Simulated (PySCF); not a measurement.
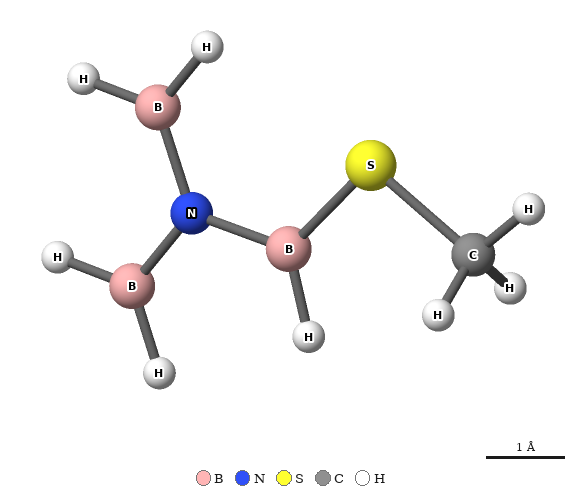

This is the input geometry for a relaxation of CH₈B₃NS. The picture is a ball-and-stick view, seen at a tilt.

The start comes from GFN2-xTB. Its atoms were then displaced at random by about 0.01 Å.

These are results of PBE0-D3(BJ)/def2-SVP geometry optimisation, gas phase in PySCF 2.14.0, density-fitted response routines, not measurements.

```xyz
14

B    -2.3688   -0.1446   -0.5472
N    -1.2776    0.0525    0.3216
B    -1.5049    0.3615    1.6979
B     0.0961   -0.0825   -0.2186
S     1.5191    0.1942    0.7413
C     2.8416   -0.1071   -0.4781
H    -3.4632    0.0232   -0.1403
H    -2.1898   -0.3991   -1.6764
H    -0.5649    0.4727    2.4402
H    -2.5771    0.4999    2.1143
H     0.2047   -0.3944   -1.3257
H     3.7964    0.0176    0.0469
H     2.7361    0.6135   -1.2969
H     2.7451   -1.1223   -0.8467
```

> Predict the outcome.

The energy falls by 0.160 eV in 5 geometry steps. The largest move after the best rigid fit is that of H7, 0.093 Å. Largest moves by element: H 0.093 Å, B 0.038 Å, C 0.023 Å, S 0.019 Å, N 0.008 Å. Among the contacts that change: B3–H10 1.159 → 1.206 Å, B4–S5 1.739 → 1.785 Å, B1–H8 1.171 → 1.208 Å, B1–N2 1.409 → 1.438 Å. Among the angles between lasting bonds that change: H12–C6–H13 111.5° → 109.0°, S5–C6–H13 108.7° → 110.9°, N2–B4–H11 117.4° → 119.6°. Cost: 36 s on 1 thread of Arm Neoverse V1, with other jobs on the host.

History of the run:

```
step  E − E(0), eV
   0        0.0000
   1       -0.1568
   2       -0.1594
   3       -0.1596
   4       -0.1601
   5       -0.1602
```

The structure at the end:

```xyz
14

B    -2.4051   -0.1365   -0.5422
N    -1.2713    0.0575    0.3211
B    -1.4902    0.3772    1.7070
B     0.0689   -0.0776   -0.2374
S     1.5333    0.1840    0.7496
C     2.8552   -0.1151   -0.4613
H    -3.5153   -0.0279   -0.0825
H    -2.2319   -0.4030   -1.7072
H    -0.5458    0.5496    2.4391
H    -2.6194    0.4673    2.1216
H     0.2023   -0.3727   -1.4001
H     3.8087   -0.0190    0.0743
H     2.8223    0.6275   -1.2686
H     2.7812   -1.1265   -0.8812
```

After the run, drawn alike:

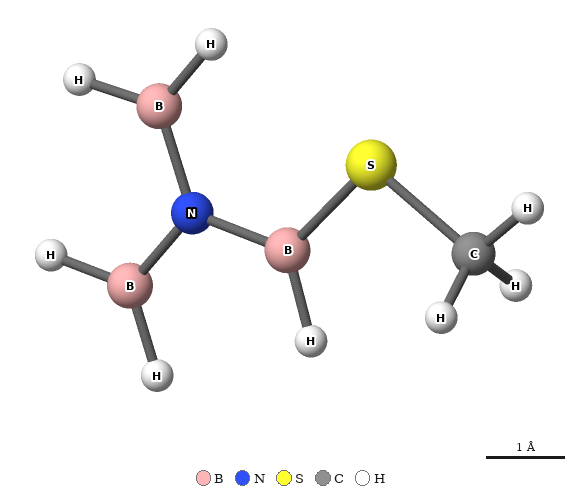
